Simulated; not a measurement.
A series of calculations on BOClF

### Relaxation

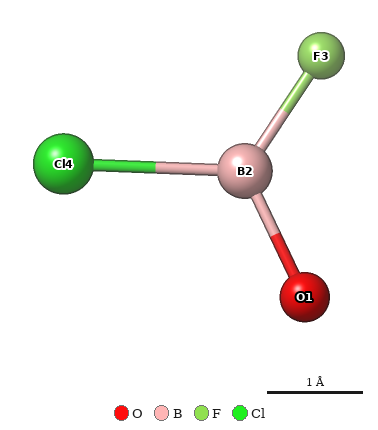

Starting structure of BOClF (multiplicity 2) (coarse preliminary run). Style: ball-and-stick. Shown from a free direction.

Computed with an electronic-structure code, UKS PBE-D4/def2-SVP.

Input
```yaml
crystal:
  periodic: [false, false, false]
  atoms:
    - {symbol: O, position_ang: [-0.286000, -1.398600, -0.584600]}
    - {symbol: B, position_ang: [-0.092800, -0.023200, -0.056700]}
    - {symbol: F, position_ang: [-1.088300, 1.034000, -0.277800]}
    - {symbol: Cl, position_ang: [1.522700, 0.327500, 0.898800]}
basis:
  gaussian: {orbitals: def2-SVP}
magnetization: {spin_polarized: true, initial_magnetization: 1}
hamiltonian: {xc: pbe, dispersion: d4}
relax: {f_tol: 0.03, max_steps: 250}
```

### What does the optimiser find from here?

The optimiser took 6 steps. The atom that moves furthest after the best rigid fit is O1 (0.18 Å). By element the largest moves are O 0.18 Å, Cl 0.17 Å, F 0.11 Å, B 0.04 Å. Near-neighbour distances that change, for instance: O1–B2 1.486 → 1.325 Å, B2–F3 1.469 → 1.326 Å, B2–Cl4 1.909 → 1.788 Å. Among the angles between lasting bonds that change: O1–B2–Cl4 117.2° → 110.1°, O1–B2–F3 121.6° → 127.7°. The run took of the order of 12 core-seconds on a shared host.

Final geometry:

```xyz
4

O    -0.2038   -1.2632   -0.4974
B    -0.1276   -0.0087   -0.0782
F    -1.0140    0.9608   -0.2574
Cl    1.4009    0.2508    0.8127
```

The end point in the same view:

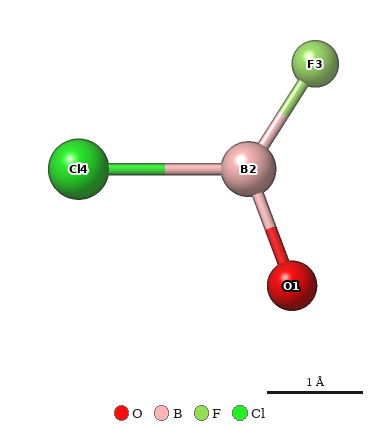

### Relaxation

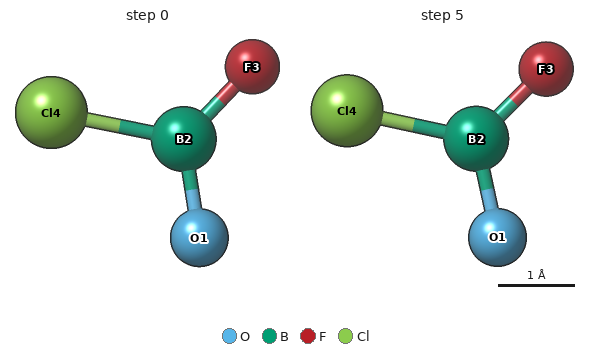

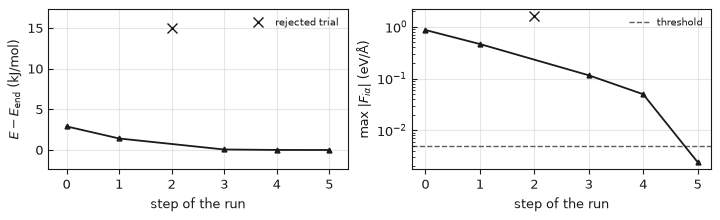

First and last geometry of a relaxation of BOClF (multiplicity 2), with the history of the run. Style: ball-and-stick. Shown at a tilt.

The calculation used UKS PBE0-D4/def2-TZVP.

The input:
```yaml
crystal:
  periodic: [false, false, false]
  atoms:
    - {symbol: O, position_ang: [-0.203151, -1.263139, -0.497925]}
    - {symbol: B, position_ang: [-0.127506, -0.008673, -0.078317]}
    - {symbol: F, position_ang: [-1.014038, 0.960600, -0.257793]}
    - {symbol: Cl, position_ang: [1.400295, 0.250912, 0.813735]}
basis:
  gaussian: {orbitals: def2-TZVP}
magnetization: {spin_polarized: true, initial_magnetization: 1}
hamiltonian: {xc: pbe0, dispersion: d4}
relax: {f_tol: 0.005, max_steps: 200}
```

Read the history and describe the run.

Answer. It converged. After 4 accepted moves (5 points after the start) the energy has fallen by 2.90 kJ/mol. Largest force component: 0.87 eV/Å at the start, 0.0024 eV/Å at the end. The line search rejected the trial step at point 2 of the run, counted from 0. The largest move after the best rigid fit is that of O1, 0.042 Å. By element the largest moves are O 0.042 Å, F 0.035 Å, B 0.035 Å, Cl 0.025 Å. Some distances before and after: B2–Cl4 1.788 → 1.749 Å, O1–B2 1.325 → 1.340 Å, B2–F3 1.326 → 1.313 Å. Among the angles between lasting bonds that change: O1–B2–F3 127.7° → 122.8°, O1–B2–Cl4 110.1° → 114.2°.

| step | E − E(0), kJ/mol | largest force component, eV/Å | note |
| --- | --- | --- | --- |
| 0 | 0.00 | 0.8688 |  |
| 1 | -1.49 | 0.4653 |  |
| 2 | 12.08 | 1.6160 | rejected |
| 3 | -2.84 | 0.1157 |  |
| 4 | -2.90 | 0.0498 |  |
| 5 | -2.90 | 0.0024 |  |

### Scan

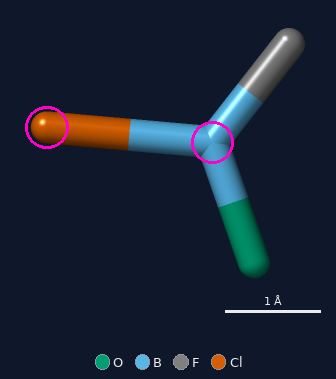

BOClF (multiplicity 2): the B2–Cl4 distance is varied, with the rest of the molecule carried along rigidly. The picture shows the minimum geometry. The ringed atoms are those of the scanned coordinate. Style: stick. Shown face on.

Levels of theory: CCSD(T), r2SCAN-D4 (def2-TZVPP), on geometries moved rigidly from the minimum at PBE0-D4/def2-TZVP. Coupled cluster with a frozen core. Energies are counted from the PBE0-D4/def2-TZVP minimum geometry at the same level.

Input
```yaml
crystal:
  periodic: [false, false, false]
  atoms:
    - {symbol: O, position_ang: [-0.239850, -1.257377, -0.518040]}
    - {symbol: B, position_ang: [-0.097327, -0.006016, -0.061670]}
    - {symbol: F, position_ang: [-0.996910, 0.929849, -0.257113]}
    - {symbol: Cl, position_ang: [1.389687, 0.273244, 0.816523]}
basis:
  gaussian: {orbitals: def2-TZVPP}
magnetization: {spin_polarized: true, initial_magnetization: 1}
correlation: {method: ccsd_t}
scf: {omitted_lower_state_checks: [cluster_reference]}
```

**Predict the energy profile (the distance: 1.504, 1.556, 1.631, 1.720, 1.749, 1.817, 1.922, 2.034, 2.152, 2.274 Å).**

Energies in kJ/mol.

```
distance (Å)  CCSD(T)  r2SCAN-D4
       1.504    113.0      109.1
       1.556     64.6       62.3
       1.631     21.9       21.2
       1.720      1.4        1.4
       1.749      0.0        0.0
       1.817      4.1        3.7
       1.922     25.2       23.4
       2.034     59.5       55.3
       2.152    102.0       94.4
       2.274    147.6      136.0
```

With CCSD(T): the lowest computed point lies at the distance 1.749 Å (0.0 kJ/mol). The curvature at the lowest point is about 26 eV/Å² (4.1 mdyn/Å). The well is steeper on the short side, as for any bond. At 2.274 Å the levels give r2SCAN-D4 136.0 kJ/mol, CCSD(T) 147.6 kJ/mol.

The computed profile:

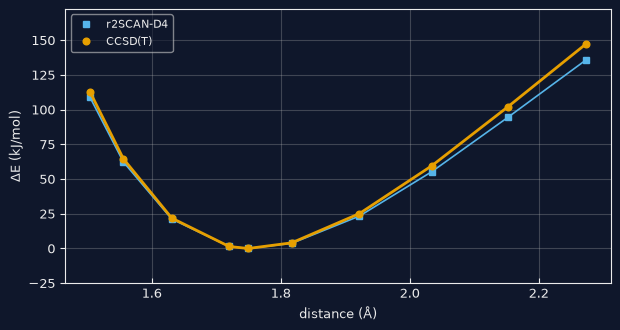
